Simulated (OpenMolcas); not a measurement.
**CH3FS (SMILES FCS) at 6 levels**

We compute a comparison of 6 runs (HF/STO-3G, B3LYP/STO-3G, B3LYP/6-31G*, B3LYP/6-311G**, TPSS/pcseg-2, RI-MP2/ANO-L-VDZP) of CH3FS. 

The calculation is run with OpenMolcas 26.06.

5 further runs of the same task are left out: 1 that didn't finish, 4 set aside as unsound or not needed.

## Step 1: The structure to begin with

The species is CH3FS (6 atoms), meant as a singlet with charge 0. As SMILES, `FCS`. Geometry: relaxed at GFN2-xTB. This is one conformer, not always the lowest.

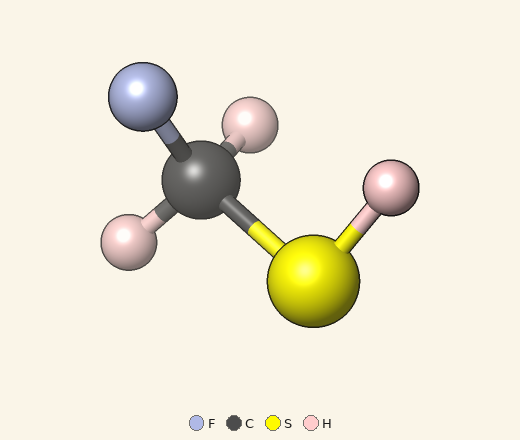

Viewed from a chosen angle; fluorine light blue, carbon dark grey, sulfur yellow, hydrogen pink.

## Step 2: Energy and gradient at HF/STO-3G (run 1)

run.input reads:

```
&GATEWAY
  BASLIB=$CurrDir
  COORD
  6
  angstrom
  F        0.660330       0.135400      -1.309560
  C       -0.026920      -0.408200      -0.271110
  S       -0.806520       0.866730       0.767160
  H        0.674290      -1.000380       0.321980
  H       -0.832700      -1.023660      -0.676800
  H        0.331510       1.430100       1.168340
  BASIS=STO-3G
  GROUP=NoSym

&SEWARD

&SCF
  THRESHOLDS=1e-10 1e-07 1e-07 1e-05
  PRORBITALS=0

&ALASKA
```

The basis set STO-3G is read from a file made from the Basis Set Exchange's data (not shown).

Started as:

```
$ export MOLCAS_MEM=1860
$ pymolcas run.input > run.log
```

What it wrote:

```text
--- Start Module: gateway ---
[...]
--- Stop Module: gateway /rc=_RC_ALL_IS_WELL_ ---
[...]
      Basis functions           22
[...]
--- Start Module: scf ---
[...]
       Convergence after  10 Iterations
[...]
::    Total SCF energy                               -530.3435634242
[...]
      Total spin, S                                     0.0000000000
[...]
      Total electronic charge=   34.000000
      Total            charge=   -0.000000
[...]
      Dipole Moment (debye):
      Origin of the operator (angstrom)=   -0.2029    0.3756   -0.0422
                   X=  3.5738E-01               Y= -6.2685E-01               Z=  6.7981E-01           Total=  9.9136E-01
      Quadrupole Moment (debye*angstrom):
[...]
--- Stop Module: scf /rc=_RC_ALL_IS_WELL_ ---
--- Start Module: alaska ---
[...]
 *              Molecular gradients               *
 **************************************************
  Irreducible representation: a
 ------------------------------------------------------------------------------------------
                              X                       Y                       Z
 ------------------------------------------------------------------------------------------
  F1               -1.66487152790022E-02   -1.37910720005197E-02    2.53064063994586E-02
  C2                1.18785600937448E-02   -1.11683321431864E-02   -1.93560091620720E-02
  S3                6.28891350807237E-04    3.26851389655669E-03    1.69417652367621E-03
  H4                2.24710153755847E-03    1.01879187422118E-02   -3.71657336263320E-03
  H5                2.36062032988960E-03    9.56039268104014E-03   -4.80013693823755E-03
  H6               -4.66458033009598E-04    1.94257882387250E-03    8.72136539801893E-04
 ------------------------------------------------------------------------------------------
[...]
```

It took 1.7 s on 1 thread of Arm Neoverse V2, shared host; peak memory 0.37 GiB.

## Step 3: Energy and gradient at B3LYP/STO-3G (run 2)

run.inp reads:

```
&GATEWAY
BasLib = $CurrDir
BasisSet
F.STO-3G....
F1 0.660330 0.135400 -1.309560 angstrom
End of Basis
BasisSet
C.STO-3G....
C2 -0.026920 -0.408200 -0.271110 angstrom
End of Basis
BasisSet
S.STO-3G....
S3 -0.806520 0.866730 0.767160 angstrom
End of Basis
BasisSet
H.STO-3G....
H4 0.674290 -1.000380 0.321980 angstrom
H5 -0.832700 -1.023660 -0.676800 angstrom
H6 0.331510 1.430100 1.168340 angstrom
End of Basis
&SEWARD
GridInput
Grid=UltraFine
End of Grid
&SCF
KSDFT = B3LYP
Thresholds = 1e-10 1e-07 1e-07 1e-05
PrOrbitals = 1
&ALASKA
```

The basis set STO-3G is read from a file made from the Basis Set Exchange's data (not shown).

Started as:

```
$ export MOLCAS_MEM=1860
$ pymolcas run.inp > run.log
```

What it wrote:

```text
--- Start Module: gateway ---
[...]
--- Stop Module: gateway /rc=_RC_ALL_IS_WELL_ ---
[...]
      Basis functions           22
[...]
--- Start Module: scf ---
[...]
       Convergence after  10 Iterations
[...]
::    Total KS-DFT energy                            -531.5729603337
[...]
      Total spin, S                                     0.0000000000
[...]
      Total electronic charge=   34.000000
      Total            charge=   -0.000000
[...]
      Dipole Moment (debye):
      Origin of the operator (angstrom)=   -0.2029    0.3756   -0.0422
                   X=  4.8860E-01               Y= -5.3793E-01               Z=  4.4862E-01           Total=  8.5402E-01
      Quadrupole Moment (debye*angstrom):
[...]
--- Stop Module: scf /rc=_RC_ALL_IS_WELL_ ---
[...]
--- Start Module: alaska ---
[...]
 *              Molecular gradients               *
 **************************************************
  Irreducible representation: a
 ------------------------------------------------------------------------------------------
                              X                       Y                       Z
 ------------------------------------------------------------------------------------------
  F1               -2.89660129218063E-02   -2.13281135804730E-02    4.36238001662996E-02
  C2                7.11719224669122E-03   -6.14299681410024E-03   -1.68727385066680E-02
  S3                3.21366717433467E-02   -2.96319128658151E-03   -6.88336239297804E-03
  H4               -6.79808993354314E-03    1.83562656145848E-02   -1.34105072356903E-02
  H5                1.54524718029703E-02    1.71216468889805E-02   -1.93300163391319E-03
  H6               -1.89422329376856E-02   -5.04361082244476E-03   -4.52419039704677E-03
 ------------------------------------------------------------------------------------------
[...]
```

Run time: 5.7 s. Hardware: 1 thread of Arm Neoverse V2, shared host; peak memory 0.37 GiB.

Run 3 isn't shown in full; the table further down has it.

## Step 4: Energy and forces at B3LYP/6-311G(d,p) (run 4)

calc.input reads:

```
* CH3FS Kohn-Sham DFT
&GATEWAY
BasLib=$CurrDir
Coord
6
angstrom
F        0.660330       0.135400      -1.309560
C       -0.026920      -0.408200      -0.271110
S       -0.806520       0.866730       0.767160
H        0.674290      -1.000380       0.321980
H       -0.832700      -1.023660      -0.676800
H        0.331510       1.430100       1.168340
Basis=6-311Gss
Group=NoSym
&SEWARD
GridInput
Grid=UltraFine
End of Grid
&SCF
KSDFT=B3LYP
Thresholds=1e-10 1e-07 1e-07 1e-05
PrOrbitals=0
&ALASKA
```

The basis set 6-311G** is read from a file made from the Basis Set Exchange's data (not shown).

Started as:

```
$ export MOLCAS_MEM=1860
$ pymolcas calc.input > calc.log
```

What it wrote:

```text
--- Start Module: gateway ---
[...]
--- Stop Module: gateway /rc=_RC_ALL_IS_WELL_ ---
[...]
      Basis functions           80
[...]
--- Start Module: scf ---
[...]
       Convergence after  13 Iterations
[...]
::    Total KS-DFT energy                            -537.9984136376
[...]
      Total spin, S                                     0.0000000000
[...]
      Total electronic charge=   34.000000
      Total            charge=   -0.000000
[...]
      Dipole Moment (debye):
      Origin of the operator (angstrom)=   -0.2029    0.3756   -0.0422
                   X=  4.7063E-01               Y= -1.1355E+00               Z=  9.0737E-01           Total=  1.5278E+00
      Quadrupole Moment (debye*angstrom):
[...]
--- Stop Module: scf /rc=_RC_ALL_IS_WELL_ ---
[...]
--- Start Module: alaska ---
[...]
 *              Molecular gradients               *
 **************************************************
  Irreducible representation: a
 ------------------------------------------------------------------------------------------
                              X                       Y                       Z
 ------------------------------------------------------------------------------------------
  F1               -9.26702939956314E-03   -7.51084861345142E-03    1.44489177254155E-02
  C2                3.60443537188205E-03    5.62164194076509E-03   -1.01164908876711E-02
  S3                1.01218185781260E-02    2.59206290398506E-03    2.15823714429320E-03
  H4                2.65813228721257E-03    1.15945533579742E-03    4.65916794587073E-04
  H5                5.54490150959541E-04    9.57225486083235E-04   -3.74520014310775E-03
  H6               -7.67184698857992E-03   -2.81953705325577E-03   -3.21138063354076E-03
 ------------------------------------------------------------------------------------------
[...]
```

Run time: 19 s. Hardware: 1 thread of Arm Neoverse V2, shared host; peak memory 0.45 GiB.

Run 5 isn't shown in full; the table further down has it.

## Step 5: A single-point energy at RI-MP2/ANO-L-VDZP (RICD fitting) (run 6)

run.input reads:

```
&GATEWAY
  Coord
  6
  angstrom
  F        0.660330       0.135400      -1.309560
  C       -0.026920      -0.408200      -0.271110
  S       -0.806520       0.866730       0.767160
  H        0.674290      -1.000380       0.321980
  H       -0.832700      -1.023660      -0.676800
  H        0.331510       1.430100       1.168340
  Basis = ANO-L-VDZP
  Group = NoSym
  RICD
  aCD

&SEWARD

&SCF
  PrOrbitals = 1

&MBPT2
  Frozen = 7
```

Started as:

```
$ export MOLCAS_MEM=1860
$ pymolcas run.input > run.log
```

What it wrote:

```text
--- Start Module: gateway ---
[...]
--- Stop Module: gateway /rc=_RC_ALL_IS_WELL_ ---
[...]
      Basis functions           61
[...]
--- Start Module: scf ---
[...]
       Convergence after  11 Iterations
[...]
::    Total SCF energy                               -536.6364014970
[...]
      Total spin, S                                     0.0000000000
[...]
      Total electronic charge=   34.000000
      Total            charge=   -0.000000
[...]
      Dipole Moment (debye):
      Origin of the operator (angstrom)=   -0.2029    0.3756   -0.0422
                   X=  1.9843E-01               Y= -1.2201E+00               Z=  1.1333E+00           Total=  1.6770E+00
      Quadrupole Moment (debye*angstrom):
[...]
--- Stop Module: scf /rc=_RC_ALL_IS_WELL_ ---
--- Start Module: mbpt2 ---
[...]
WARNING!
Default frozen orbitals as non valence orbitals is overwritten by user input.
Default values:   7
[...]
       Reference weight ( Cref**2 )         =        0.86519
::    Total MBPT2 energy                             -537.1058958146
[...]
--- Stop Module: mbpt2 /rc=_RC_ALL_IS_WELL_ ---
[...]
```

It took 3.6 s on 1 thread of Arm Neoverse V2, shared host; peak memory 0.23 GiB.

## Step 6: The series

```tsv
run	level	integration grid	Cartesian functions	energy (Eh)	dipole moment (D) of the reference	HOMO energy (eV)	LUMO energy (eV)	wall time
1	HF/STO-3G	–	no	-530.343563	0.99	-7.54	11.91	1.7 s
2	B3LYP/STO-3G	UltraFine	no	-531.572960	0.85	-3.51	6.32	5.7 s
3	B3LYP/6-31G* (Cartesian functions)	UltraFine	yes	-537.920713	1.44	-7.04	0.48	13 s
4	B3LYP/6-311G**	UltraFine	no	-537.998414	1.53	-7.24	0.00	19 s
5	TPSS/pcseg-2	UltraFine	no	-538.050262	1.40	-6.34	-0.66	89 s
6	RI-MP2/ANO-L-VDZP (RICD fitting)	–	no	-537.105896	1.68	-10.49	2.41	3.6 s
```

## Step 7: Summary of results

| quantity | value |
| --- | --- |
| run 6: total energy | -537.10590 Eh |
| run 6: dipole moment (mean-field density) | 1.68 D |
| run 6: HOMO energy (Hartree–Fock orbitals) | -10.49 eV |
| run 6: LUMO energy (Hartree–Fock orbitals) | 2.41 eV |
| run 6: HOMO–LUMO gap (Hartree–Fock orbitals) | 12.90 eV |
| run 6: correlation energy (7 core orbitals frozen) | -469.5 mEh |

Over runs 1, 2, 3, 4, 5 the dipole moment (its size) runs from 0.85 D (B3LYP/STO-3G) to 1.53 D (B3LYP/6-311G**). Over runs 1, 2, 3, 4, 5 the HOMO–LUMO gap runs from 5.67 eV (TPSS/pcseg-2) to 19.45 eV (HF/STO-3G). The two ends differ in method and basis. Totals of different functionals can't be ranked against each other. In runs 1, 2 the basis is minimal, so the values are rough. All runs together took 2.2 min, the longest 89 s.
